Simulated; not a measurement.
# Geometry relaxation of Ti3N3Cl (part 2 of 3)

Ti3N3Cl (slab, 7 atoms in the cell); DFT PBE, scalar-relativistic, plane waves, PAW, PAW set soft_1, no spin polarisation; cutoff 420 eV, 9×9×1 k-mesh, Gaussian smearing of 0.1 eV. The structure derives from an entry of the Crystallography Open Database. The input holds or restrains some coordinates.

Geometry of the input (Å; fractional positions):
```
3.0029  0.0000  0.0000
0.0000  3.0029  0.0000
0.0000  0.0000  19.7585
Ti 0.5000  0.5000  0.2024
N  0.0000  0.0000  0.2024
Ti 0.0000  0.0000  0.3072
N  0.5000  0.5000  0.3056
Ti 0.5000  0.5000  0.4077
N  0.0000  0.0000  0.4180
Cl 0.0000  0.0000  0.5060
```

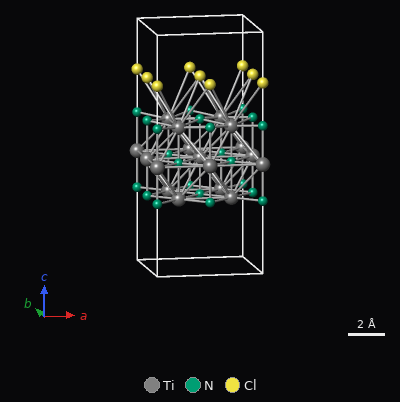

Figure 1. The geometry at step 5 of the log (ball-and-stick view of the 2 × 2 repeat of the cell, with the vacuum cut short, seen slightly off an axis).

### Output, continued
```
SCF iter   1: F=—  HF=-9738.522111 eV  |F-HF|=—  |Δ(HF+E_count)|=         —  Δρ=1.76e-2  dr2=4.35e0  ethr=3.10e-3  p=-0.110 e·Å  D=-1.12e-1 V/Å  ΔV_dip=2.21 eV  dr2_dipole=2.12e0  V_vac-E_F(+/−)=5.01/2.79 eV  ⟨swp⟩=4.3  Hψ=1430  notcnv=0  defer=11
efield: sawtooth ramp at fractional position 0.8342 (handed on by an earlier solve), width 0.0400; the density the first Hamiltonian is built on has a dipole p = -0.110 e·Å; the dipole correction subtracts the counter field D = -1.12e-1 V/Å, which shifts the + side's vacuum level by +2.21 eV against the − side's; the planar-averaged density in the ramp window peaks in size at 8.2e-6 e/Å³
preconditioner: auto → LDOS  [metal: Δε(μ)=0.011 eV  Ē_g=8.304 eV  σ=0.100 eV  W_gap=0.06  n_scr=34 (ndim 8)  ℏωp=16.2 eV  f_vac=0.521  D(μ)=3.21/eV (n_scr^D=10)  β→1.0]
SCF iter   2: F=—  HF=-9739.123616 eV  |F-HF|=—  |Δ(HF+E_count)|=   6.02e-1  Δρ=4.56e-2  dr2=4.31e1  ethr=3.10e-3  p=-0.287 e·Å  D=-2.91e-1 V/Å  ΔV_dip=5.75 eV  dr2_dipole=2.30e1  V_vac-E_F(+/−)=7.80/2.05 eV  ⟨swp⟩=3.3  Hψ=905  notcnv=0  defer=21  recentre
SCF iter   3: F=—  HF=-9738.353575 eV  |F-HF|=—  |Δ(HF+E_count)|=   7.70e-1  Δρ=1.12e-2  dr2=2.21e0  ethr=3.10e-3  p=-0.136 e·Å  D=-1.38e-1 V/Å  ΔV_dip=2.72 eV  dr2_dipole=1.11e0  V_vac-E_F(+/−)=5.49/2.76 eV  ⟨swp⟩=2.7  Hψ=861  notcnv=0  defer=15
SCF iter   4: F=—  HF=-9738.238736 eV  |F-HF|=—  |Δ(HF+E_count)|=   1.15e-1  Δρ=3.95e-3  dr2=3.98e-1  ethr=3.10e-3  p=-0.161 e·Å  D=-1.64e-1 V/Å  ΔV_dip=3.23 eV  dr2_dipole=2.24e-1  V_vac-E_F(+/−)=5.95/2.72 eV  ⟨swp⟩=1.8  Hψ=713  notcnv=0  defer=17
SCF iter   5: F=—  HF=-9738.219771 eV  |F-HF|=—  |Δ(HF+E_count)|=   1.90e-2  Δρ=3.25e-3  dr2=1.99e-1  ethr=6.87e-4  p=-0.172 e·Å  D=-1.75e-1 V/Å  ΔV_dip=3.45 eV  dr2_dipole=1.02e-1  V_vac-E_F(+/−)=6.14/2.69 eV  ⟨swp⟩=1.8  Hψ=678  notcnv=0  defer=22
SCF iter   6: F=—  HF=-9738.211501 eV  |F-HF|=—  |Δ(HF+E_count)|=   8.27e-3  Δρ=1.68e-3  dr2=5.17e-2  ethr=3.43e-4  p=-0.176 e·Å  D=-1.79e-1 V/Å  ΔV_dip=3.53 eV  dr2_dipole=2.62e-2  V_vac-E_F(+/−)=6.18/2.65 eV  ⟨swp⟩=1.3  Hψ=519  notcnv=0  defer=22
SCF iter   7: F=—  HF=-9738.209278 eV  |F-HF|=—  |Δ(HF+E_count)|=   2.22e-3  Δρ=5.18e-4  dr2=5.38e-3  ethr=8.92e-5  p=-0.181 e·Å  D=-1.84e-1 V/Å  ΔV_dip=3.63 eV  dr2_dipole=2.69e-3  V_vac-E_F(+/−)=6.22/2.59 eV  ⟨swp⟩=1.7  Hψ=690  notcnv=0  defer=22
SCF iter   8: F=—  HF=-9738.209107 eV  |F-HF|=—  |Δ(HF+E_count)|=   1.71e-4  Δρ=1.33e-4  dr2=7.81e-5  ethr=9.27e-6  p=-0.179 e·Å  D=-1.81e-1 V/Å  ΔV_dip=3.59 eV  dr2_dipole=2.43e-5  V_vac-E_F(+/−)=6.18/2.59 eV  ⟨swp⟩=1.9  Hψ=628  notcnv=0  defer=20
SCF iter   9: F=—  HF=-9738.209129 eV  |F-HF|=—  |Δ(HF+E_count)|=   2.20e-5  Δρ=8.68e-5  dr2=1.01e-4  ethr=1.35e-7  p=-0.178 e·Å  D=-1.81e-1 V/Å  ΔV_dip=3.58 eV  dr2_dipole=5.46e-5  V_vac-E_F(+/−)=6.17/2.59 eV  ⟨swp⟩=13.9  Hψ=2746  notcnv=0
SCF iter  10: F=-9738.209122 eV  HF=-9738.209122 eV  |F-HF|=7.91e-7  |Δ(HF+E_count)|=   6.48e-6  Δρ=2.10e-5  dr2=9.80e-7  ethr=1.35e-7  p=-0.179 e·Å  D=-1.81e-1 V/Å  ΔV_dip=3.58 eV  dr2_dipole=2.09e-8  V_vac-E_F(+/−)=6.17/2.59 eV  ⟨swp⟩=5.3  Hψ=2233  notcnv=0
SCF 3 converged in 10 iterations: F = -9738.209122 eV  dr2 = 9.80e-7
  greatest PAW one-centre occupation: 0.999 electrons in one spin orbital (limit 2), on the Ti atom at site 4 (counted from 0), in its partial waves of l = 0
relax step   3: F+E_penalty+E_count = -9738.20912158 eV  Δ(F+E_penalty+E_count) = -5.608e-1 eV  max|allowed force component| = 1.863e0 eV/Å  Δτ_max = 0.2000 Å  (10 SCF iters, dr2 threshold 1.00e-4 eV, accepted)
SCF iter   1: F=—  HF=-9738.602943 eV  |F-HF|=—  |Δ(HF+E_count)|=         —  Δρ=1.35e-2  dr2=2.62e0  ethr=3.10e-3  p=-0.179 e·Å  D=-1.81e-1 V/Å  ΔV_dip=3.58 eV  dr2_dipole=1.30e0  V_vac-E_F(+/−)=6.23/2.65 eV  ⟨swp⟩=3.9  Hψ=1213  notcnv=0  defer=23
efield: sawtooth ramp at fractional position 0.8342 (handed on by an earlier solve), width 0.0400; the density the first Hamiltonian is built on has a dipole p = -0.179 e·Å; the dipole correction subtracts the counter field D = -1.81e-1 V/Å, which shifts the + side's vacuum level by +3.58 eV against the − side's; the planar-averaged density in the ramp window peaks in size at 6.1e-6 e/Å³
preconditioner: auto → LDOS  [metal: Δε(μ)=0.032 eV  Ē_g=7.926 eV  σ=0.100 eV  W_gap=0.18  n_scr=34 (ndim 8)  ℏωp=16.2 eV  f_vac=0.511  D(μ)=3.53/eV (n_scr^D=10)  β→1.0]
SCF iter   2: F=—  HF=-9738.573661 eV  |F-HF|=—  |Δ(HF+E_count)|=   2.93e-2  Δρ=1.13e-2  dr2=1.44e0  ethr=3.10e-3  p=-0.248 e·Å  D=-2.52e-1 V/Å  ΔV_dip=4.98 eV  dr2_dipole=6.73e-1  V_vac-E_F(+/−)=7.32/2.34 eV  ⟨swp⟩=2.1  Hψ=801  notcnv=0  defer=18
SCF iter   3: F=—  HF=-9738.512038 eV  |F-HF|=—  |Δ(HF+E_count)|=   6.16e-2  Δρ=1.78e-3  dr2=1.10e-2  ethr=2.47e-3  p=-0.211 e·Å  D=-2.15e-1 V/Å  ΔV_dip=4.24 eV  dr2_dipole=1.50e-3  V_vac-E_F(+/−)=6.71/2.46 eV  ⟨swp⟩=2.1  Hψ=667  notcnv=0  defer=19
SCF iter   4: F=—  HF=-9738.505806 eV  |F-HF|=—  |Δ(HF+E_count)|=   6.23e-3  Δρ=4.83e-4  dr2=6.98e-4  ethr=1.89e-5  p=-0.217 e·Å  D=-2.20e-1 V/Å  ΔV_dip=4.35 eV  dr2_dipole=1.01e-7  V_vac-E_F(+/−)=6.79/2.44 eV  ⟨swp⟩=3.0  Hψ=1079  notcnv=0  defer=18
SCF iter   5: F=—  HF=-9738.505803 eV  |F-HF|=—  |Δ(HF+E_count)|=   2.40e-6  Δρ=1.40e-4  dr2=2.01e-4  ethr=1.20e-6  p=-0.217 e·Å  D=-2.21e-1 V/Å  ΔV_dip=4.36 eV  dr2_dipole=7.48e-5  V_vac-E_F(+/−)=6.78/2.42 eV  ⟨swp⟩=2.1  Hψ=739  notcnv=0  defer=18
SCF iter   6: F=-9738.505801 eV  HF=-9738.505802 eV  |F-HF|=1.22e-6  |Δ(HF+E_count)|=   1.28e-6  Δρ=2.90e-5  dr2=3.23e-6  ethr=1.72e-7  p=-0.217 e·Å  D=-2.21e-1 V/Å  ΔV_dip=4.36 eV  dr2_dipole=4.09e-8  V_vac-E_F(+/−)=6.77/2.41 eV  ⟨swp⟩=11.5  Hψ=2749  notcnv=0
SCF 4 converged in 6 iterations: F = -9738.505801 eV  dr2 = 3.23e-6
relax step   4: F+E_penalty+E_count = -9738.50580095 eV  Δ(F+E_penalty+E_count) = -2.967e-1 eV  max|allowed force component| = 1.213e0 eV/Å  Δτ_max = 0.2000 Å  (6 SCF iters, dr2 threshold 1.00e-4 eV, accepted)
iter 1 solved again at ethr=2.48e-3 eV; its pass at ethr=3.10e-3 eV (dr2=1.44e0 eV) is discarded
SCF iter   1: F=—  HF=-9738.743831 eV  |F-HF|=—  |Δ(HF+E_count)|=         —  Δρ=1.17e-2  dr2=1.47e0  ethr=2.48e-3  p=-0.217 e·Å  D=-2.21e-1 V/Å  ΔV_dip=4.36 eV  dr2_dipole=7.53e-1  V_vac-E_F(+/−)=6.84/2.48 eV  ⟨swp⟩=1.1  Hψ=1762  notcnv=0  defer=15
efield: sawtooth ramp at fractional position 0.8342 (handed on by an earlier solve), width 0.0400; the density the first Hamiltonian is built on has a dipole p = -0.217 e·Å; the dipole correction subtracts the counter field D = -2.21e-1 V/Å, which shifts the + side's vacuum level by +4.36 eV against the − side's; the planar-averaged density in the ramp window peaks in size at 4.9e-6 e/Å³
preconditioner: auto → LDOS  [metal: Δε(μ)=0.044 eV  Ē_g=7.735 eV  σ=0.100 eV  W_gap=0.24  n_scr=34 (ndim 8)  ℏωp=16.2 eV  f_vac=0.502  D(μ)=4.94/eV (n_scr^D=34)  β→1.0]
SCF iter   2: F=—  HF=-9738.704298 eV  |F-HF|=—  |Δ(HF+E_count)|=   3.95e-2  Δρ=5.92e-3  dr2=6.98e-2  ethr=2.48e-3  p=-0.248 e·Å  D=-2.51e-1 V/Å  ΔV_dip=4.97 eV  dr2_dipole=2.32e-3  V_vac-E_F(+/−)=7.25/2.28 eV  ⟨swp⟩=2.0  Hψ=644  notcnv=0  defer=15
SCF iter   3: F=—  HF=-9738.696099 eV  |F-HF|=—  |Δ(HF+E_count)|=   8.20e-3  Δρ=2.37e-3  dr2=1.97e-2  ethr=1.20e-4  p=-0.238 e·Å  D=-2.42e-1 V/Å  ΔV_dip=4.77 eV  dr2_dipole=6.71e-3  V_vac-E_F(+/−)=7.09/2.32 eV  ⟨swp⟩=3.0  Hψ=989  notcnv=0  defer=19
SCF iter   4: F=—  HF=-9738.693830 eV  |F-HF|=—  |Δ(HF+E_count)|=   2.27e-3  Δρ=6.95e-4  dr2=1.78e-3  ethr=3.39e-5  p=-0.241 e·Å  D=-2.45e-1 V/Å  ΔV_dip=4.83 eV  dr2_dipole=4.88e-4  V_vac-E_F(+/−)=7.13/2.30 eV  ⟨swp⟩=2.0  Hψ=674  notcnv=0  defer=19
SCF iter   5: F=—  HF=-9738.693709 eV  |F-HF|=—  |Δ(HF+E_count)|=   1.21e-4  Δρ=1.02e-4  dr2=6.76e-5  ethr=3.07e-6  p=-0.242 e·Å  D=-2.46e-1 V/Å  ΔV_dip=4.85 eV  dr2_dipole=1.21e-5  V_vac-E_F(+/−)=7.15/2.30 eV  ⟨swp⟩=2.1  Hψ=722  notcnv=0  defer=19
SCF iter   6: F=-9738.693715 eV  HF=-9738.693720 eV  |F-HF|=4.73e-6  |Δ(HF+E_count)|=   1.05e-5  Δρ=4.61e-5  dr2=6.53e-6  ethr=1.16e-7  p=-0.242 e·Å  D=-2.46e-1 V/Å  ΔV_dip=4.86 eV  dr2_dipole=7.64e-7  V_vac-E_F(+/−)=7.16/2.30 eV  ⟨swp⟩=12.1  Hψ=2647  notcnv=0
SCF 5 converged in 6 iterations: F = -9738.693715 eV  dr2 = 6.53e-6
relax step   5: F+E_penalty+E_count = -9738.69371511 eV  Δ(F+E_penalty+E_count) = -1.879e-1 eV  max|allowed force component| = 7.966e-1 eV/Å  Δτ_max = 0.2000 Å  (6 SCF iters, dr2 threshold 1.00e-4 eV, accepted)
iter 1 solved again at ethr=2.22e-4 eV; its pass at ethr=3.10e-3 eV (dr2=1.29e-1 eV) is discarded
SCF iter   1: F=—  HF=-9738.869850 eV  |F-HF|=—  |Δ(HF+E_count)|=         —  Δρ=7.63e-3  dr2=1.38e-1  ethr=2.22e-4  p=-0.242 e·Å  D=-2.46e-1 V/Å  ΔV_dip=4.86 eV  dr2_dipole=4.37e-2  V_vac-E_F(+/−)=7.17/2.31 eV  ⟨swp⟩=2.0  Hψ=1747  notcnv=0  defer=18
efield: sawtooth ramp at fractional position 0.8342 (handed on by an earlier solve), width 0.0400; the density the first Hamiltonian is built on has a dipole p = -0.242 e·Å; the dipole correction subtracts the counter field D = -2.46e-1 V/Å, which shifts the + side's vacuum level by +4.86 eV against the − side's; the planar-averaged density in the ramp window peaks in size at 4.6e-6 e/Å³
preconditioner: auto → LDOS  [metal: Δε(μ)=0.026 eV  Ē_g=7.638 eV  σ=0.100 eV  W_gap=0.14  n_scr=34 (ndim 8)  ℏωp=16.2 eV  f_vac=0.492  D(μ)=4.68/eV (n_scr^D=24)  β→1.0]
SCF iter   2: F=—  HF=-9738.869497 eV  |F-HF|=—  |Δ(HF+E_count)|=   3.53e-4  Δρ=9.15e-3  dr2=5.11e-1  ethr=2.22e-4  p=-0.266 e·Å  D=-2.71e-1 V/Å  ΔV_dip=5.35 eV  dr2_dipole=2.23e-1  V_vac-E_F(+/−)=7.57/2.22 eV  ⟨swp⟩=2.7  Hψ=857  notcnv=0  defer=18  recentre
SCF iter   3: F=—  HF=-9738.848087 eV  |F-HF|=—  |Δ(HF+E_count)|=   2.14e-2  Δρ=2.36e-3  dr2=1.80e-2  ethr=2.22e-4  p=-0.253 e·Å  D=-2.57e-1 V/Å  ΔV_dip=5.08 eV  dr2_dipole=7.06e-3  V_vac-E_F(+/−)=7.36/2.29 eV  ⟨swp⟩=2.0  Hψ=951  notcnv=0  defer=19
SCF iter   4: F=—  HF=-9738.845991 eV  |F-HF|=—  |Δ(HF+E_count)|=   2.10e-3  Δρ=3.12e-4  dr2=2.33e-4  ethr=3.10e-5  p=-0.259 e·Å  D=-2.64e-1 V/Å  ΔV_dip=5.21 eV  dr2_dipole=4.05e-5  V_vac-E_F(+/−)=7.48/2.27 eV  ⟨swp⟩=2.1  Hψ=758  notcnv=0  defer=19
SCF iter   5: F=—  HF=-9738.845971 eV  |F-HF|=—  |Δ(HF+E_count)|=   2.02e-5  Δρ=1.49e-4  dr2=5.45e-5  ethr=1.72e-7  p=-0.260 e·Å  D=-2.64e-1 V/Å  ΔV_dip=5.22 eV  dr2_dipole=1.33e-5  V_vac-E_F(+/−)=7.48/2.27 eV  ⟨swp⟩=11.0  Hψ=3080  notcnv=0
SCF iter   6: F=-9738.845965 eV  HF=-9738.845971 eV  |F-HF|=6.69e-6  |Δ(HF+E_count)|=   5.24e-7  Δρ=5.46e-5  dr2=7.18e-6  ethr=9.40e-8  p=-0.260 e·Å  D=-2.64e-1 V/Å  ΔV_dip=5.22 eV  dr2_dipole=1.37e-6  V_vac-E_F(+/−)=7.49/2.27 eV  ⟨swp⟩=6.8  Hψ=1950  notcnv=0
SCF 6 converged in 6 iterations: F = -9738.845965 eV  dr2 = 7.18e-6
relax step   6: F+E_penalty+E_count = -9738.84596467 eV  Δ(F+E_penalty+E_count) = -1.522e-1 eV  max|allowed force component| = 6.554e-1 eV/Å  Δτ_max = 0.2000 Å  (6 SCF iters, dr2 threshold 1.00e-4 eV, accepted)
SCF iter   1: F=—  HF=-9738.945726 eV  |F-HF|=—  |Δ(HF+E_count)|=         —  Δρ=4.79e-3  dr2=6.52e-2  ethr=2.37e-3  p=-0.260 e·Å  D=-2.64e-1 V/Å  ΔV_dip=5.22 eV  dr2_dipole=2.72e-2  V_vac-E_F(+/−)=7.45/2.22 eV  ⟨swp⟩=2.7  Hψ=969  notcnv=0  defer=14
efield: sawtooth ramp at fractional position 0.8342 (handed on by an earlier solve), width 0.0400; the density the first Hamiltonian is built on has a dipole p = -0.260 e·Å; the dipole correction subtracts the counter field D = -2.64e-1 V/Å, which shifts the + side's vacuum level by +5.22 eV against the − side's; the planar-averaged density in the ramp window peaks in size at 4.3e-6 e/Å³
preconditioner: auto → LDOS  [metal: Δε(μ)=0.081 eV  Ē_g=7.592 eV  σ=0.100 eV  W_gap=0.39  n_scr=34 (ndim 8)  ℏωp=16.2 eV  f_vac=0.482  D(μ)=4.48/eV (n_scr^D=24)  β→1.0]
SCF iter   2: F=—  HF=-9738.940952 eV  |F-HF|=—  |Δ(HF+E_count)|=   4.77e-3  Δρ=2.02e-3  dr2=1.32e-2  ethr=1.12e-4  p=-0.264 e·Å  D=-2.68e-1 V/Å  ΔV_dip=5.30 eV  dr2_dipole=2.54e-3  V_vac-E_F(+/−)=7.54/2.24 eV  ⟨swp⟩=2.7  Hψ=905  notcnv=0  defer=16
SCF iter   3: F=—  HF=-9738.940970 eV  |F-HF|=—  |Δ(HF+E_count)|=   1.78e-5  Δρ=2.11e-3  dr2=1.13e-2  ethr=2.27e-5  p=-0.266 e·Å  D=-2.70e-1 V/Å  ΔV_dip=5.34 eV  dr2_dipole=3.65e-4  V_vac-E_F(+/−)=7.59/2.25 eV  ⟨swp⟩=3.0  Hψ=808  notcnv=0  defer=16
SCF iter   4: F=—  HF=-9738.939233 eV  |F-HF|=—  |Δ(HF+E_count)|=   1.74e-3  Δρ=3.10e-4  dr2=2.57e-4  ethr=1.96e-5  p=-0.265 e·Å  D=-2.69e-1 V/Å  ΔV_dip=5.31 eV  dr2_dipole=4.58e-5  V_vac-E_F(+/−)=7.56/2.25 eV  ⟨swp⟩=2.1  Hψ=746  notcnv=0  defer=16
SCF iter   5: F=-9738.939178 eV  HF=-9738.939183 eV  |F-HF|=4.62e-6  |Δ(HF+E_count)|=   4.97e-5  Δρ=7.37e-5  dr2=1.12e-5  ethr=1.72e-7  p=-0.264 e·Å  D=-2.68e-1 V/Å  ΔV_dip=5.30 eV  dr2_dipole=5.14e-8  V_vac-E_F(+/−)=7.56/2.25 eV  ⟨swp⟩=10.3  Hψ=2999  notcnv=0
SCF 7 converged in 5 iterations: F = -9738.939178 eV  dr2 = 1.12e-5
relax step   7: F+E_penalty+E_count = -9738.93917842 eV  Δ(F+E_penalty+E_count) = -9.321e-2 eV  max|allowed force component| = 2.955e-1 eV/Å  Δτ_max = 0.2000 Å  (5 SCF iters, dr2 threshold 1.00e-4 eV, accepted)
```

A run of the PBE relaxation behind this (7 atoms in its input) took 45 s on 2 threads of Arm Neoverse V2, with a peak memory of 0.44 GiB. Launch command: `dft run input.yaml --threads 2 --pin off --max-ram 6144MiB --backend cpu --events-out ev --progress --plain --runs-dir out`. The host was shared with other jobs. The program was a development build.
